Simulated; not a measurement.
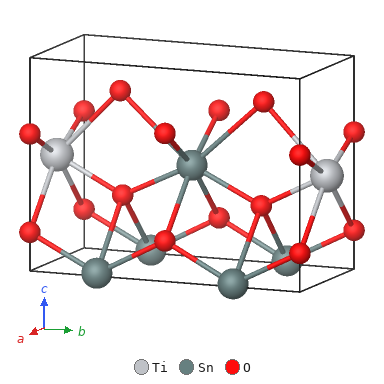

System: TiSn₃O₈, space group Pmm2 (No. 25) (cell built by us, not taken from a database). The picture shows the cell.

Starting cell:
```xyz
12
Lattice="3.3924 0.0000 0.0000 0.0000 7.2537 0.0000 0.0000 0.0000 5.3558" Properties=species:S:1:pos:R:3 pbc="T T T"
Ti    1.6962    0.0000    2.6323
Sn    0.0000    5.4564    0.0742
O     1.6962    5.4882    1.7464
O     0.0000    0.0000    0.9713
O     0.0000    0.0000    3.4403
O     1.6962    5.5534    4.3632
Sn    1.6962    3.6269    2.6305
Sn    0.0000    1.7973    0.0742
O     1.6962    1.7655    1.7464
O     0.0000    3.6269    1.0185
O     0.0000    3.6269    3.7185
O     1.6962    1.7003    4.3632
```

Method: Born effective charges by linear response at the zone centre, in units of the proton charge, Cartesian axes of the given cell; DFT, PBEsol, plane waves, PAW. Level: PBEsol, no spin polarisation.

| setting | value |
| --- | --- |
| periodic directions | 3 |
| potentials | PAW |
| wave cutoff | 420 eV |
| k mesh | 6×4×4 |

Describe the result: the mean Born effective charge of each atom. The cases: Ti; Sn 1; O 1; O 2; O 3; O 4; Sn 2; Sn 3; O 5; O 6; O 7; O 8.

The largest in size is that of Ti, 5.50 e, and the charges add up to 0.00 e. O 3 is the most anisotropic: its diagonal components run from −5.55 to −1.40 e. The Born charge xx, in e, is 7.496 for Ti, 4.357 for Sn 1, −1.822 for O 1, −2.128 for O 2, −5.553 for O 3, −2.479 for O 4, 4.453 for Sn 2, 4.357 for Sn 3, −1.822 for O 5, −1.956 for O 6, −2.426 for O 7 and −2.479 for O 8. The Born charge zz, in e, is 3.801 for Ti, 4.645 for Sn 1, −2.135 for O 1, −1.986 for O 2, −1.793 for O 3, −2.337 for O 4, 4.230 for Sn 2, 4.645 for Sn 3, −2.135 for O 5, −2.357 for O 6, −2.242 for O 7 and −2.337 for O 8.

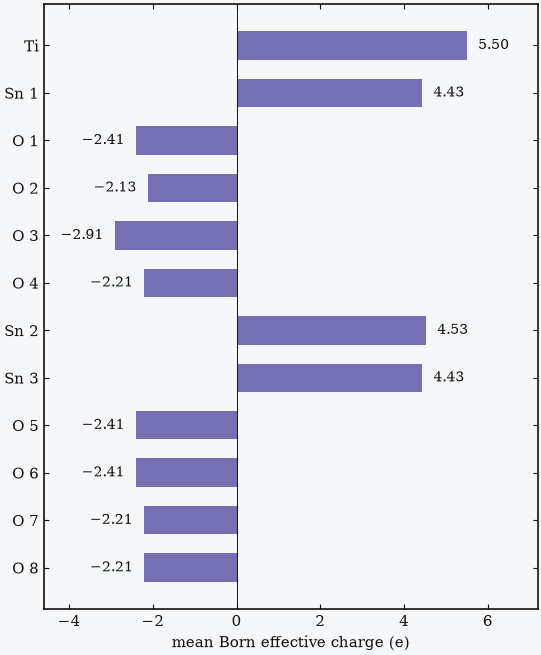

Note: empty bands loosely converged; field response not settled on the k mesh; reference bands not vouched for.

The PBEsol phonon run behind this needed 52 s (wall time) on one NVIDIA H100 GPU, with 2 threads of AMD EPYC 7R13 (Zen 3). The host was shared with other jobs. The program was a development build.
